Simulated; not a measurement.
**LiH (NiAs type): optics inputs, tried as typed**

Aim: run 4 optics inputs for LiH (NiAs type) as typed, and read from each log whether it ends well.

Program: an electronic-structure code. Level of theory: plane waves, PAW; the settings change from run to run, as each input shows. These are calculated values, not measurements.

**1. The structure to begin with**

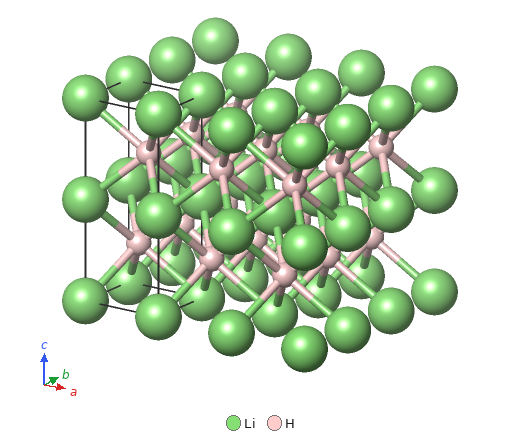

The starting structure, seen slightly off an axis (lithium green, hydrogen pink). 3×3×1 cells are drawn. Atoms on the faces are drawn again on the opposite ones.

As a file:

```
Li H
1.0
     2.78155    0.00000    0.00000
    -1.39077    2.40889    0.00000
     0.00000    0.00000    4.87296
Li H
2 2
Cartesian
  0.0000 0.0000 0.0000
  0.0000 0.0000 2.4365
  0.0000 1.6059 1.2182
  1.3908 0.8030 3.6547
```

The cell was relaxed beforehand with r2SCAN; those runs aren't shown.

For scale, an earlier run with the standard settings (PBE, 9×9×4, gaussian width 0.1 eV, scissors 0 eV) gave ε∞ 4.02 (xx, yy), 3.91 (zz); tallest peak of ε₂: 13.1 at 5.30 eV.

**2. Input 1**

Contents of input.yaml:

```yaml
crystal:
  lattice:
    - [2.7815484432, 0.0, 0.0]
    - [-1.3907742216, 2.4088916137, 0.0]
    - [0.0, 0.0, 4.8729607008]
  atoms:
    - { symbol: Li, position: [0.0, 0.0, 0.0] }
    - { symbol: Li, position: [0.0, 0.0, 0.5] }
    - { symbol: H, position: [0.3333333333, 0.6666666667, 0.25] }
    - { symbol: H, position: [0.6666666667, 0.3333333333, 0.75] }
kpoints:
  mp_grid: { grid: [1, 1, 1] }
hamiltonian:
  xc: pbe
scf:
  occupations: { method: fixed }
output:
  optics:
    e_range: [0, 20]
    de: 0.1
    sigma: 0.15
    scissors: 1.0
    scheme: fermi_dirac
    bands: scf
```

On the command line:

```sh
> dft run input.yaml --threads 4 --pin off --max-ram 3686MiB --backend cpu --events-out ev --progress --plain --runs-dir out
```

The program printed:

```text
Warning: RAYON_NUM_THREADS=4 ignored (pool sized by the plan → 4); use --threads N
Engine: dft, aarch64-unknown-linux-gnu
Pseudopotentials: kind: paw
Pseudopotential: Li, paw, valence charge 3, recommended cutoff 420 eV (normal), Li.paw
Pseudopotential: H, paw, valence charge 1, recommended cutoff 420 eV (normal), H.paw
Functional definition: PBE
  parameter kappa = 0.804
  parameter beta = 0.06672455060314922
  exchange = pbe_x(kappa = kappa, mu = beta*pi^2/3)
  correlation = pbe_c(beta = beta)
Crystal: 4 atoms, lattice volume = 32.651 Å³
Basis set: ecut = 420 eV, 653 PW (Γ)
Bands: 8, of which v1, the nominal top of the filled ones, is band 4 counted from 1 (3 counted from 0)
Symmetry: 24 space group operations
Space group: P63/mmc (ITA 194), of the structure as read, at distance tolerance 3.2e-5 Å
k-points: 1
Non-local potential: Li, projectors of the file, l = 0: 3, l = 1: 2, l = 2: 1
Non-local potential: H, projectors of the file, l = 0: 2, l = 1: 1
PAW form: soft (Blöchl's): semilocal exchange-correlation on the pseudo side does not see the compensation charge
PAW one-centre angular grid: Li, 110 points (default); XC on 64 Gauss nodes
PAW one-centre angular grid: H, 110 points (default); XC on 64 Gauss nodes
Initial density: superposition of atomic densities (neutral atoms: chi_scale 0, normalization atom), corrected by the library's trained network
Initial wavefunctions: pseudopotential atomic-orbital guess
Functional: x = pbe(κ = 0.804, μ = 0.2195149727645171), c = pbe(β = 0.06672455060314922)
SCF iter   1: F=—  HF=-450.438981 eV  |F-HF|=—  |Δ(HF+E_count)|=         —  Δρ=3.91e-2  dr2=4.86e-1  ethr=1.77e-3  ⟨swp⟩=4.0  Hψ=48  notcnv=0
preconditioner: auto → none  [insulator: Δε(μ)=7.518 eV  Ē_g=16.915 eV  n_scr=2 (ndim 8)  ℏωp=13.0 eV  f_vac=0.000  ε∞_Penn≈1.6]
SCF iter   2: F=—  HF=-450.397720 eV  |F-HF|=—  |Δ(HF+E_count)|=   4.13e-2  Δρ=1.64e-2  dr2=9.16e-2  ethr=1.77e-3  ⟨swp⟩=2.0  Hψ=18  notcnv=0  defer=2
SCF iter   3: F=—  HF=-450.393489 eV  |F-HF|=—  |Δ(HF+E_count)|=   4.23e-3  Δρ=1.34e-3  dr2=5.32e-4  ethr=1.14e-3  ⟨swp⟩=2.0  Hψ=10  notcnv=0  defer=2
SCF iter   4: F=—  HF=-450.393607 eV  |F-HF|=—  |Δ(HF+E_count)|=   1.18e-4  Δρ=2.80e-4  dr2=2.26e-5  ethr=6.65e-6  ⟨swp⟩=2.0  Hψ=12  notcnv=0  defer=2
SCF iter   5: F=—  HF=-450.393600 eV  |F-HF|=—  |Δ(HF+E_count)|=   7.06e-6  Δρ=1.56e-5  dr2=4.82e-8  ethr=2.83e-7  ⟨swp⟩=1.0  Hψ=8  notcnv=0
SCF iter   6: F=—  HF=-450.393604 eV  |F-HF|=—  |Δ(HF+E_count)|=   4.63e-6  Δρ=1.44e-6  dr2=2.86e-10  ethr=6.02e-10  ⟨swp⟩=3.0  Hψ=12  notcnv=0
SCF iter   7: F=—  HF=-450.393604 eV  |F-HF|=—  |Δ(HF+E_count)|=  6.51e-10  Δρ=2.02e-7  dr2=1.15e-11  ethr=1.00e-12  ⟨swp⟩=4.0  Hψ=47  notcnv=0
SCF iter   8: F=-450.393604 eV  HF=-450.393604 eV  |F-HF|=1.71e-13  |Δ(HF+E_count)|=  7.11e-12  Δρ=8.46e-9  dr2=7.09e-15  ethr=1.00e-12  ⟨swp⟩=2.0  Hψ=14  notcnv=0
SCF 1 converged in 8 iterations: F = -450.393604 eV  dr2 = 7.09e-15
Optics k sum: 0 of 1 k-points
[...]
SCF converged after 8 iterations
Free energy (F): -450.393604 eV
Harris-Foulkes:  -450.393604 eV  (|F-HF|=1.71e-13)
Internal energy: -450.393604 eV  (E = F + TS)
E sigma→0 (E₀):  -450.393604 eV
Fermi energy:    -2.773663 eV
--- Per-component energies (eV) ---
  E_band       = -189.044729
  E_kinetic    = 60.323275
  E_local      = -249.086182  (includes V_loc(G=0)·N_el)
  E_nonlocal   = -63.580647
  E_hartree    = 70.180881
  E_xc         = -39.423764
  E_vxc        = -50.933714  (∫ρ·V_xc dr)
  E_paw        = -42.901864  (= ΣΔE_a)
  E_vpaw       = -26.127314  (= ΣTr[D̂ρ^β])
  E_aug_tail   = -0.001909  (compensation charges beyond the density's cutoff)
  E_ewald      = -185.903394
  E_smearing   = -0.000000  (= −TS)
  E_closure    = 0.000000  (closes the sum)
  Σ components = -450.393604   (vs F -450.393604, Δ=0.00e0)
--- Band table (eV) ---
  k-point 0: bands = ["-43.4275", "-43.3579", "-4.9633", "-2.7737", "5.1578", "14.6369", "15.9577", "16.9286"]
```

Wall time 0.64 s (4 threads of Arm Neoverse V2, shared host); peak memory 0.36 GiB.

From the head of optics.tsv:

```
# eps_inf(xx yy zz) = 3.285576 3.285576 3.149310
# eps_inf_bands = summed_by_request
# eps_inf_summed_bands(xx yy zz) = 3.285576 3.285576 3.149310
# eps2_relative_error = 0.0783
# eps_inf_relative_error = 0.0047
# f_sum_n_eff(xx yy zz) = 3.615279 3.615279 3.700214 of n_electrons = 8.000000
# n_bands = 8
# valid_up_to_ev = 7.857637
# least_direct_gap_ev = 7.931423e0 at k(fractional) = 0.000000 0.000000 0.000000, k_point = 0, channel = 0, bands = 3 4 (counted from 0)
```

The dielectric function from optics.tsv (yy equals xx), cut at 7.8 eV, above which the bands summed leave lines out:

```csv
E (eV),ε₂ xx,ε₂ zz,ε₁ xx,ε₁ zz
5.00,0.00,0.00,5.39,4.76
5.10,0.01,0.00,5.60,4.90
5.20,0.01,0.01,5.83,5.06
5.30,0.02,0.01,6.11,5.24
5.40,0.05,0.02,6.43,5.45
5.50,0.09,0.04,6.83,5.71
5.60,0.18,0.08,7.31,6.01
5.70,0.34,0.16,7.90,6.37
5.80,0.64,0.31,8.61,6.81
5.90,1.17,0.57,9.44,7.33
6.00,2.03,1.01,10.29,7.90
6.10,3.31,1.71,11.02,8.43
6.20,4.97,2.68,11.39,8.80
6.30,6.81,3.85,11.23,8.81
6.40,8.62,5.01,10.49,8.38
6.50,10.18,5.92,9.24,7.53
6.60,11.32,6.37,7.61,6.48
6.70,11.95,6.36,5.75,5.51
6.80,12.02,6.05,3.89,4.80
6.90,11.62,5.63,2.22,4.42
7.00,10.88,5.25,0.87,4.31
7.10,9.98,4.98,-0.11,4.41
7.20,9.07,4.88,-0.75,4.65
7.30,8.24,4.98,-1.15,4.97
7.40,7.50,5.31,-1.40,5.29
7.50,6.87,5.88,-1.54,5.51
7.60,6.32,6.64,-1.62,5.52
7.70,5.84,7.47,-1.66,5.23
7.80,5.42,8.24,-1.67,4.64
```

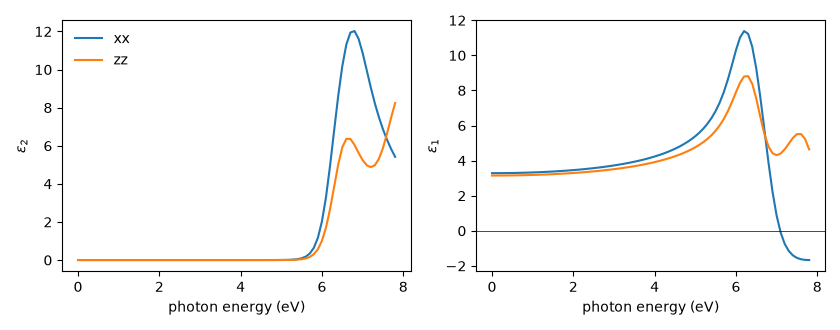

Imaginary (left) and real part (right) of the dielectric function.

Tallest peaks of ε₂ in the range shown (mean of the periodic axes): 10.1 at 6.70 eV. The program's own estimate of the error of ε₂ is over 5 %, so the mesh doesn't settle this spectrum.

Diagnosis: No error, yet the numbers are spoiled by the input. The mesh is a single k point. To mend it, use a mesh like that of the sound run.

**3. Input 2**

input.yaml, as its differences from that of step 2:

```diff
@@ -11,5 +11,5 @@
 kpoints:
-  mp_grid: { grid: [1, 1, 1] }
+  mp_grid: { grid: [12, 12, 6] }
 hamiltonian:
-  xc: pbe
+  xc: r2scan
 scf:
@@ -18,7 +18,8 @@
   optics:
-    e_range: [0, 20]
-    de: 0.1
-    sigma: 0.15
-    scissors: 1.0
-    scheme: fermi_dirac
-    bands: scf
+    e_range: [0, 6]
+    de: 0.2
+    sigma: 0.03
+    scissors: 0.3
+    scheme: gaussian
+    bands: { spectra_wanted_up_to: 6 }
+    kdotp_interpolation: "off"
```

On the command line:

```sh
> dft run input.yaml --threads 4 --pin off --max-ram 3686MiB --backend cpu --events-out ev --progress --plain --runs-dir out
```

The program printed:

```text
Warning: RAYON_NUM_THREADS=4 ignored (pool sized by the plan → 4); use --threads N
[... 2 set-up lines as earlier in the session ...]
Pseudopotential: Li, paw, valence charge 3, recommended cutoff 500 eV (meta_gga), Li.paw
Pseudopotential: H, paw, valence charge 1, recommended cutoff 500 eV (meta_gga), H.paw
Functional definition: r2SCAN
  parameter k0 = 0.174
  parameter k1 = 0.065
  parameter a1 = 4.9479
  exchange = r2scan_x(k0 = k0, k1 = k1, a1 = a1)
  correlation = r2scan_c
Crystal: 4 atoms, lattice volume = 32.651 Å³
Basis set: ecut = 500 eV, 845 PW (Γ), exchange–correlation on 96×96×144 points (64 copies of the dense FFT grid, shifted against one another)
Bands: 8, of which v1, the nominal top of the filled ones, is band 4 counted from 1 (3 counted from 0)
[... 2 set-up lines as earlier in the session ...]
k-points: 76 of 864
[... 3 set-up lines as earlier in the session ...]
PAW one-centre angular grid: Li, 302 points (default); XC on 327 of its mesh's 2665 points in the sphere
PAW one-centre angular grid: H, 302 points (default); XC on 160 Gauss nodes
[... 2 set-up lines as earlier in the session ...]
Functional: x = r2scan, c = r2scan; τ floored in thin density (d = 2e-4 eV/Å³)
SCF iter   1: F=—  HF=-443.746526 eV  |F-HF|=—  |Δ(HF+E_count)|=         —  Δρ=3.17e-3  dr2=2.05e-3  dr2_τ=4.10e-3  ethr=1.77e-3  ⟨swp⟩=3.6  Hψ=3425  notcnv=0  defer=137
preconditioner: auto → none  [insulator: Δε(μ)=4.753 eV  Ē_g=11.258 eV  n_scr=2 (ndim 8)  ℏωp=13.0 eV  f_vac=0.000  ε∞_Penn≈2.3]
SCF iter   2: F=—  HF=-443.818911 eV  |F-HF|=—  |Δ(HF+E_count)|=   7.24e-2  Δρ=2.78e-3  dr2=2.47e-3  dr2_τ=1.88e-5  ethr=2.56e-5  ⟨swp⟩=2.9  Hψ=1799  notcnv=0  defer=151
SCF iter   3: F=—  HF=-443.819718 eV  |F-HF|=—  |Δ(HF+E_count)|=   8.08e-4  Δρ=5.16e-4  dr2=6.57e-5  dr2_τ=2.38e-6  ethr=2.56e-5  ⟨swp⟩=2.1  Hψ=894  notcnv=0  defer=152
SCF iter   4: F=—  HF=-443.819810 eV  |F-HF|=—  |Δ(HF+E_count)|=   9.14e-5  Δρ=9.60e-5  dr2=1.06e-6  dr2_τ=1.31e-7  ethr=8.21e-7  ⟨swp⟩=2.0  Hψ=912  notcnv=0  defer=152
SCF iter   5: F=—  HF=-443.819811 eV  |F-HF|=—  |Δ(HF+E_count)|=   1.79e-6  Δρ=4.29e-6  dr2=3.91e-9  dr2_τ=2.22e-10  ethr=1.32e-8  ⟨swp⟩=2.0  Hψ=760  notcnv=0  defer=1
SCF iter   6: F=—  HF=-443.819811 eV  |F-HF|=—  |Δ(HF+E_count)|=   1.22e-9  Δρ=6.89e-7  dr2=1.48e-10  dr2_τ=2.43e-12  ethr=4.89e-11  ⟨swp⟩=2.0  Hψ=764  notcnv=0  defer=1
SCF iter   7: F=-443.819811 eV  HF=-443.819811 eV  |F-HF|=7.39e-13  |Δ(HF+E_count)|=  5.41e-11  Δρ=1.24e-7  dr2=5.08e-12  dr2_τ=4.38e-14  ethr=1.00e-12  ⟨swp⟩=3.3  Hψ=2375  notcnv=0
SCF 1 converged in 7 iterations: F = -443.819811 eV  dr2 = 5.08e-12
NSCF: frozen V_eff on 76 k-points
SCF converged after 7 iterations
Free energy (F): -443.819811 eV
Harris-Foulkes:  -443.819811 eV  (|F-HF|=7.39e-13)
Internal energy: -443.819811 eV  (E = F + TS)
E sigma→0 (E₀):  -443.819811 eV
Fermi energy:    0.285421 eV
--- Per-component energies (eV) ---
  E_band       = -188.928303
  E_kinetic    = 72.430885
  E_local      = -252.841566  (includes V_loc(G=0)·N_el)
  E_nonlocal   = -63.551438
  E_hartree    = 70.928452
  E_xc         = -40.149045
  E_vxc        = -56.304123  (∫ρ·V_xc dr)
  E_paw        = -44.732555  (= ΣΔE_a)
  E_vpaw       = -33.299648  (= ΣTr[D̂ρ^β])
  E_aug_tail   = -0.001149  (compensation charges beyond the density's cutoff)
  E_vtau       = 2.781833  (kinetic-family band-sum trace: ∫τ·v_τ [+ j·A + Jᵃ·Aᵃ] dr)
  E_ewald      = -185.903394
  E_smearing   = -0.000000  (= −TS)
  E_closure    = -0.000000  (closes the sum)
  Σ components = -443.819811   (vs F -443.819811, Δ=0.00e0)
--- Band table (eV; the first three rows and the last of 76) ---
  k-point 0: bands = ["-45.3970", "-45.3321", "-5.0759", "-2.6991", "5.4523", "16.0524", "17.4525", "17.9828"]
  k-point 1: bands = ["-45.3926", "-45.3364", "-4.9631", "-2.9409", "5.9974", "15.0697", "16.2022", "18.1467"]
  k-point 2: bands = ["-45.3808", "-45.3483", "-4.6341", "-3.5029", "7.4673", "12.1829", "16.6349", "18.0590"]
  k-point 75: bands = ["-45.3258", "-45.3258", "-0.3265", "-0.3265", "5.5390", "5.5390", "8.5126", "8.5126"]
```

Run time: 2.5 s. Hardware: 4 threads of Arm Neoverse V2, shared host; peak memory 0.34 GiB.

From the head of optics.tsv:

```
# eps_inf(xx yy zz) = 3.453073 3.453073 3.382594
# eps_inf_bands = all
# eps_inf_summed_bands(xx yy zz) = 3.399635 3.399635 3.314509
# eps_inf_completed(xx yy zz) = 3.453073 3.453073 3.382594
# eps_inf_relative_error = 0.0082
# f_sum_n_eff(xx yy zz) = 4.165785 4.165785 4.085149 of n_electrons = 8.000000
# n_bands = 9
# n_bands_set_by = photon_energy
# valid_up_to_ev = 10.064693
# least_direct_gap_ev = 5.631516e0 at k(fractional) = 0.083333 0.416667 0.166667, k_point = 45, channel = 0, bands = 3 4 (counted from 0)
```

The dielectric function from optics.tsv (yy equals xx), one row in 2 (narrow peaks fall between the rows):

```tsv
E (eV)	ε₂ xx	ε₂ zz	ε₁ xx	ε₁ zz
1.20	0.00	0.00	3.47	3.37
1.60	0.00	0.00	3.52	3.42
2.00	0.00	0.00	3.60	3.49
2.40	0.00	0.00	3.69	3.57
2.80	0.00	0.00	3.82	3.69
3.20	0.00	0.00	3.99	3.83
3.60	0.00	0.00	4.21	4.02
4.00	0.00	0.00	4.51	4.26
4.40	0.00	0.00	4.92	4.60
4.80	0.00	0.00	5.54	5.08
5.20	0.00	0.00	6.57	5.86
5.60	0.00	0.00	8.83	7.50
6.00	4.77	8.42	15.25	9.57
```

(Part 1 of 2 ends here.)
